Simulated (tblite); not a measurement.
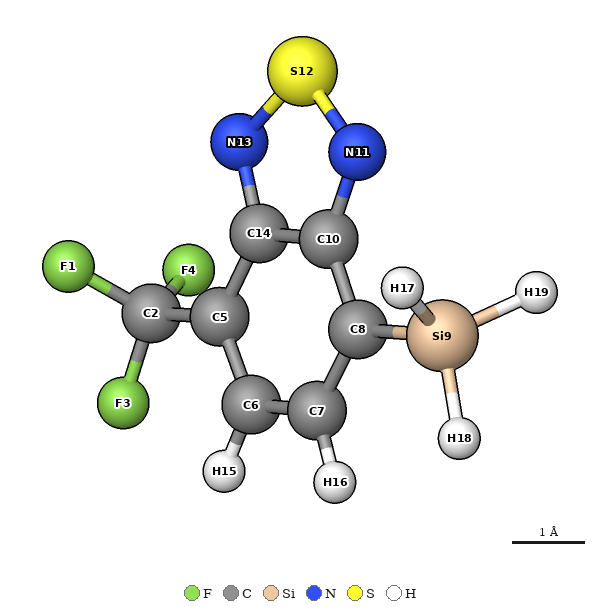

*The structure as given in the input (ball-and-stick view, seen at a tilt; atoms are numbered from 1 in the order of the input).*

C₇H₅F₃N₂SSi: geometry relaxation

The run: geometry relaxation of C₇H₅F₃N₂SSi, SMILES FC(F)(F)c1ccc([SiH3])c2nsnc12. Method and program: GFN2-xTB geometry optimisation, gas phase (tblite 0.8.0).

It belongs to a series of runs on one base structure; here: H replaced by SiH3.

### Output
```
step      E/eV     max force
  0   -1157.86920    3.064
  1   -1158.16665    1.117
  2   -1158.23782    0.603
  3   -1158.25754    0.328
  4   -1158.26605    0.218
  5   -1158.27402    0.202
  6   -1158.27871    0.172
  7   -1158.28357    0.164
  8   -1158.28655    0.135
  9   -1158.28947    0.148
 10   -1158.29232    0.133
 11   -1158.29469    0.114
 12   -1158.29608    0.073
 13   -1158.29692    0.091
 14   -1158.29760    0.079
 15   -1158.29824    0.056
 16   -1158.29880    0.058
 17   -1158.29922    0.039
 18   -1158.29951    0.038
 19   -1158.29972    0.036
 20   -1158.29990    0.037
 21   -1158.30011    0.039
 22   -1158.30035    0.040
 23   -1158.30059    0.038
 24   -1158.30079    0.041
 25   -1158.30098    0.042
 26   -1158.30118    0.041
 27   -1158.30140    0.044
 28   -1158.30160    0.031
 29   -1158.30179    0.029
 30   -1158.30194    0.033
 31   -1158.30205    0.024
 32   -1158.30210    0.014
 33   -1158.30212    0.012
 34   -1158.30214    0.012
 35   -1158.30216    0.012
 36   -1158.30219    0.012
 37   -1158.30222    0.012
 38   -1158.30226    0.017
 39   -1158.30230    0.016
 40   -1158.30233    0.011
 41   -1158.30235    0.011
 42   -1158.30237    0.010
 43   -1158.30238    0.010
 44   -1158.30239    0.007
```

### Trajectory as extended XYZ (Å, eV, eV/Å), 6 of the 45 frames kept, from step=0 to step=44
```
19
Properties=species:S:1:pos:R:3:forces:R:3 step=0 energy=-1157.86920
F    -3.6590   -0.3191    0.8807    0.2580   0.0740  -0.6690
C    -3.0230   -0.4402   -0.3170   -0.4210  -0.1960   0.1240
F    -3.3826   -1.6700   -0.7875    0.1930   0.7420   0.1720
F    -3.5768    0.4694   -1.1633    0.3310  -0.5420   0.5640
C    -1.5366   -0.3049   -0.1791    1.8930  -0.7560  -0.4440
C    -0.6498   -1.3444   -0.5467   -0.2090   0.8360   0.3370
C     0.7649   -1.2449   -0.4479   -0.0590   1.1390   0.5470
C     1.4458   -0.0934    0.0298   -2.8820  -0.9140  -0.4970
Si    3.2628    0.0518    0.1669    2.0130   0.1170   0.1630
C     0.5946    0.9854    0.4066   -1.1010  -0.1610  -0.2090
N     0.9821    2.1819    0.8753   -1.9800  -0.3930  -0.2010
S    -0.3885    3.0678    1.1562    0.1210  -0.9530  -0.3450
N    -1.5529    1.9901    0.6987    2.2910  -0.1970  -0.0540
C    -0.9087    0.8744    0.2890    0.3720   0.7370   0.4560
H    -1.0638   -2.2734   -0.9193    0.0220   0.1250   0.0430
H     1.3445   -2.1197   -0.7392   -0.1420   0.3490   0.0740
H     3.6767    0.2739    1.5776   -0.2190  -0.0180  -0.3710
H     3.8828   -1.2195   -0.2910   -0.2460   0.2430   0.0810
H     3.7775    1.1441   -0.6974   -0.2350  -0.2330   0.2280
19
Properties=species:S:1:pos:R:3:forces:R:3 step=9 energy=-1158.28947
F    -3.6011   -0.2974    0.8746   -0.0120  -0.0100  -0.0380
C    -2.9783   -0.4422   -0.3063    0.1080   0.0340   0.0120
F    -3.3412   -1.6465   -0.7829   -0.0820   0.0710   0.0270
F    -3.5096    0.4698   -1.1370   -0.0090  -0.0300   0.0250
C    -1.4878   -0.3154   -0.1893    0.0340  -0.0140  -0.0130
C    -0.6502   -1.3422   -0.5438    0.0230  -0.0430  -0.0100
C     0.7469   -1.2311   -0.4346    0.0250  -0.0580  -0.0360
C     1.3809   -0.1031    0.0232    0.0680  -0.0300  -0.0080
Si    3.2679    0.0524    0.1678   -0.0610   0.0130   0.0020
C     0.5328    0.9589    0.3892    0.0500  -0.0100  -0.0030
N     0.9240    2.1423    0.8601   -0.0800   0.0390   0.0170
S    -0.3761    3.0349    1.1462   -0.0420   0.1350   0.0450
N    -1.5051    1.9895    0.6945    0.0710   0.0010  -0.0020
C    -0.9038    0.8724    0.2911    0.0610  -0.0320   0.0060
H    -1.0708   -2.2626   -0.9168   -0.0110  -0.0360  -0.0100
H     1.3411   -2.0800   -0.7307    0.0330  -0.0660  -0.0230
H     3.6385    0.2829    1.5608   -0.0600   0.0200   0.0450
H     3.8430   -1.2147   -0.2910   -0.0590  -0.0290  -0.0140
H     3.7390    1.1414   -0.6825   -0.0570   0.0450  -0.0240
19
Properties=species:S:1:pos:R:3:forces:R:3 step=18 energy=-1158.29951
F    -3.5789   -0.2814    0.8807    0.0030   0.0020  -0.0030
C    -2.9620   -0.4347   -0.3023    0.0040   0.0160   0.0000
F    -3.3546   -1.6297   -0.7773   -0.0140   0.0220   0.0140
F    -3.4857    0.4852   -1.1287   -0.0020   0.0090   0.0020
C    -1.4711   -0.3257   -0.1924   -0.0140  -0.0020   0.0030
C    -0.6394   -1.3564   -0.5489   -0.0080  -0.0120   0.0040
C     0.7576   -1.2425   -0.4403   -0.0050  -0.0080  -0.0100
C     1.3835   -0.1099    0.0204    0.0120  -0.0360  -0.0060
Si    3.2600    0.0593    0.1703   -0.0290   0.0050   0.0000
C     0.5424    0.9563    0.3907    0.0020  -0.0200  -0.0130
N     0.9251    2.1441    0.8628   -0.0190  -0.0240  -0.0120
S    -0.3803    3.0328    1.1431    0.0040   0.0270   0.0130
N    -1.4985    1.9784    0.6887   -0.0010   0.0100   0.0030
C    -0.8900    0.8631    0.2895   -0.0120   0.0000   0.0000
H    -1.0691   -2.2746   -0.9190    0.0210  -0.0220  -0.0100
H     1.3550   -2.0913   -0.7367    0.0130   0.0030   0.0000
H     3.5947    0.2957    1.5718    0.0060   0.0100   0.0110
H     3.8054   -1.2187   -0.2943    0.0320   0.0060   0.0040
H     3.6963    1.1592   -0.6855    0.0070   0.0150  -0.0010
19
Properties=species:S:1:pos:R:3:forces:R:3 step=26 energy=-1158.30118
F    -3.5747   -0.2663    0.8862    0.0170  -0.0040  -0.0020
C    -2.9644   -0.4271   -0.2995    0.0010  -0.0020  -0.0060
F    -3.3748   -1.6160   -0.7730    0.0000  -0.0050   0.0030
F    -3.4816    0.5002   -1.1223    0.0120   0.0040  -0.0010
C    -1.4715   -0.3337   -0.1955   -0.0140  -0.0030   0.0080
C    -0.6395   -1.3662   -0.5514   -0.0100   0.0100   0.0020
C     0.7584   -1.2517   -0.4434   -0.0080   0.0030  -0.0090
C     1.3820   -0.1186    0.0178    0.0300  -0.0270  -0.0050
Si    3.2568    0.0660    0.1729   -0.0150   0.0030   0.0000
C     0.5403    0.9467    0.3873    0.0270  -0.0140  -0.0080
N     0.9277    2.1331    0.8584   -0.0210  -0.0070  -0.0010
S    -0.3746    3.0253    1.1402   -0.0180   0.0230   0.0060
N    -1.4967    1.9741    0.6865    0.0100  -0.0170  -0.0050
C    -0.8915    0.8564    0.2868    0.0150  -0.0100  -0.0040
H    -1.0600   -2.2885   -0.9235   -0.0300   0.0200   0.0060
H     1.3608   -2.0970   -0.7412   -0.0190   0.0010   0.0050
H     3.5846    0.3070    1.5754    0.0020   0.0090   0.0100
H     3.8227   -1.2044   -0.2879    0.0200   0.0020   0.0020
H     3.6861    1.1701   -0.6811    0.0030   0.0130  -0.0020
19
Properties=species:S:1:pos:R:3:forces:R:3 step=35 energy=-1158.30216
F    -3.5686   -0.2577    0.8907   -0.0020   0.0010  -0.0060
C    -2.9647   -0.4224   -0.2977    0.0000  -0.0040  -0.0030
F    -3.3862   -1.6076   -0.7700    0.0030  -0.0070  -0.0020
F    -3.4750    0.5098   -1.1191   -0.0050  -0.0020   0.0050
C    -1.4719   -0.3383   -0.1967    0.0000   0.0030   0.0030
C    -0.6427   -1.3715   -0.5539   -0.0020   0.0050   0.0010
C     0.7562   -1.2590   -0.4474   -0.0020  -0.0020  -0.0010
C     1.3839   -0.1277    0.0142    0.0050  -0.0100  -0.0020
Si    3.2577    0.0714    0.1751   -0.0120  -0.0010  -0.0010
C     0.5431    0.9391    0.3845    0.0090  -0.0030  -0.0040
N     0.9285    2.1260    0.8559    0.0010  -0.0040  -0.0010
S    -0.3741    3.0187    1.1373    0.0050   0.0080   0.0030
N    -1.4947    1.9665    0.6834    0.0040   0.0030   0.0020
C    -0.8884    0.8496    0.2844    0.0040   0.0030   0.0010
H    -1.0711   -2.2907   -0.9247    0.0040   0.0030   0.0010
H     1.3545   -2.1070   -0.7452   -0.0030   0.0020   0.0010
H     3.5780    0.3191    1.5790   -0.0050   0.0020  -0.0010
H     3.8461   -1.1906   -0.2813    0.0020   0.0030   0.0010
H     3.6794    1.1817   -0.6759   -0.0050   0.0020   0.0020
19
Properties=species:S:1:pos:R:3:forces:R:3 step=44 energy=-1158.30239
F    -3.5705   -0.2593    0.8898    0.0000   0.0010   0.0000
C    -2.9651   -0.4225   -0.2979   -0.0010  -0.0030   0.0000
F    -3.3829   -1.6092   -0.7703   -0.0020  -0.0020  -0.0020
F    -3.4781    0.5080   -1.1194    0.0020   0.0000   0.0010
C    -1.4724   -0.3364   -0.1961   -0.0010   0.0000  -0.0010
C    -0.6451   -1.3710   -0.5540    0.0010   0.0010  -0.0030
C     0.7540   -1.2624   -0.4488    0.0010  -0.0010   0.0030
C     1.3837   -0.1324    0.0124    0.0060  -0.0030  -0.0030
Si    3.2558    0.0731    0.1756   -0.0010   0.0020   0.0010
C     0.5456    0.9361    0.3827    0.0020  -0.0040  -0.0010
N     0.9355    2.1216    0.8540   -0.0030  -0.0040  -0.0010
S    -0.3641    3.0179    1.1378    0.0010   0.0060   0.0020
N    -1.4885    1.9689    0.6853    0.0000   0.0030   0.0010
C    -0.8862    0.8504    0.2847   -0.0020   0.0020   0.0010
H    -1.0746   -2.2893   -0.9253   -0.0040   0.0000   0.0010
H     1.3497   -2.1124   -0.7462    0.0010   0.0030   0.0000
H     3.5687    0.3252    1.5801    0.0010  -0.0010   0.0050
H     3.8541   -1.1847   -0.2785    0.0000  -0.0010   0.0000
H     3.6706    1.1873   -0.6734    0.0010   0.0020  -0.0040
```

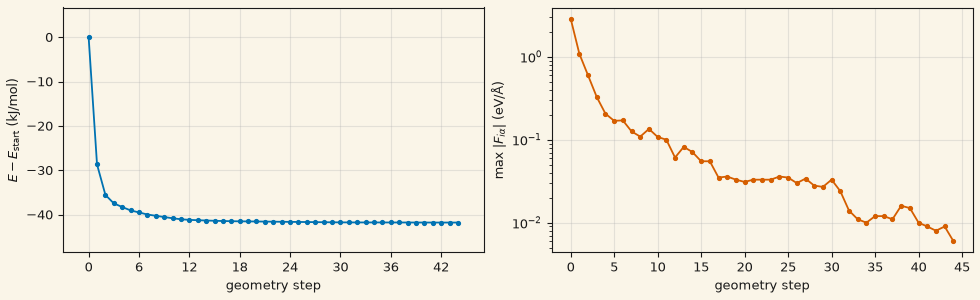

*Progress of the relaxation, step by step (steps are counted from 0).*

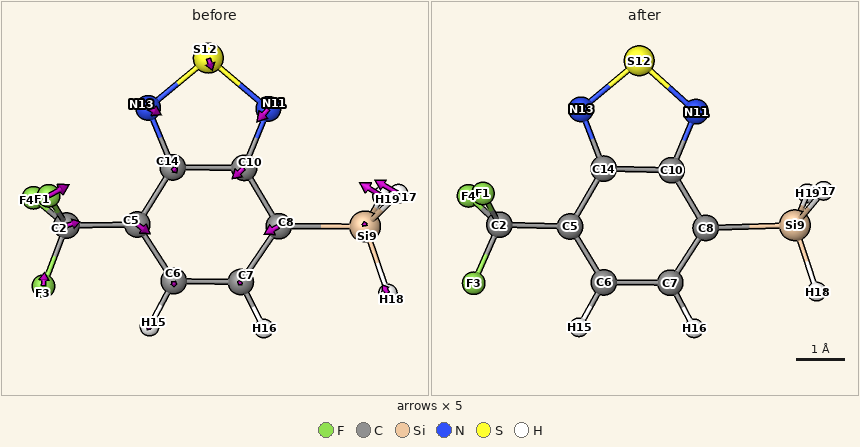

*Before (left) and after (right) the relaxation, at one scale (ball-and-stick view, seen at a tilt). The pink arrows give the displacements, magnified 5 times.*

The energy falls by 41.8 kJ/mol in 44 geometry steps. Largest force component: 2.9 eV/Å at the start, 0.006 eV/Å at the end. The largest moves after the best rigid fit, 0.12 Å, are those of H17 and H19. Largest moves by element: H 0.12 Å, F 0.11 Å, N 0.08 Å, C 0.08 Å, S 0.06 Å, Si 0.02 Å. Among the contacts that change: C10–C14 1.512 → 1.438 Å, C8–Si9 1.828 → 1.890 Å, N11–S12 1.656 → 1.604 Å, S12–N13 1.651 → 1.603 Å. Among the angles that change: C2–C5–C14 123.1° → 119.1°, C6–C5–C14 114.8° → 118.3°, H17–Si9–H18 107.7° → 111.0°. (Atoms are counted from 1 in the order of the input.)

This output came from the following input.

### Input file
```
{"job": {"kind": "relax", "xc": "GFN2-xTB", "basis": "xTB"}, "charge": 0, "multiplicity": 1}
F     -3.659000    -0.319100     0.880700
C     -3.023000    -0.440200    -0.317000
F     -3.382600    -1.670000    -0.787500
F     -3.576800     0.469400    -1.163300
C     -1.536600    -0.304900    -0.179100
C     -0.649800    -1.344400    -0.546700
C      0.764900    -1.244900    -0.447900
C      1.445800    -0.093400     0.029800
Si     3.262800     0.051800     0.166900
C      0.594600     0.985400     0.406600
N      0.982100     2.181900     0.875300
S     -0.388500     3.067800     1.156200
N     -1.552900     1.990100     0.698700
C     -0.908700     0.874400     0.289000
H     -1.063800    -2.273400    -0.919300
H      1.344500    -2.119700    -0.739200
H      3.676700     0.273900     1.577600
H      3.882800    -1.219500    -0.291000
H      3.777500     1.144100    -0.697400
```

The first line tells a small driver script what to run in tblite; the rest is the geometry in Å.

Command:
```bash
OMP_NUM_THREADS=1 python <driver script> task.json out
```

### Results in brief

```csv
quantity,value
outcome,converged
total energy,−1158.3024 eV
hardware,"1 CPU thread, shared host"
peak memory,0.18 GiB
```

Time and hardware: the GFN2-xTB geometry optimisation behind this (19 atoms in its input) took 0.45 s of wall time on one thread of Arm Neoverse V2. The machine was shared with other jobs, which can slow a run.
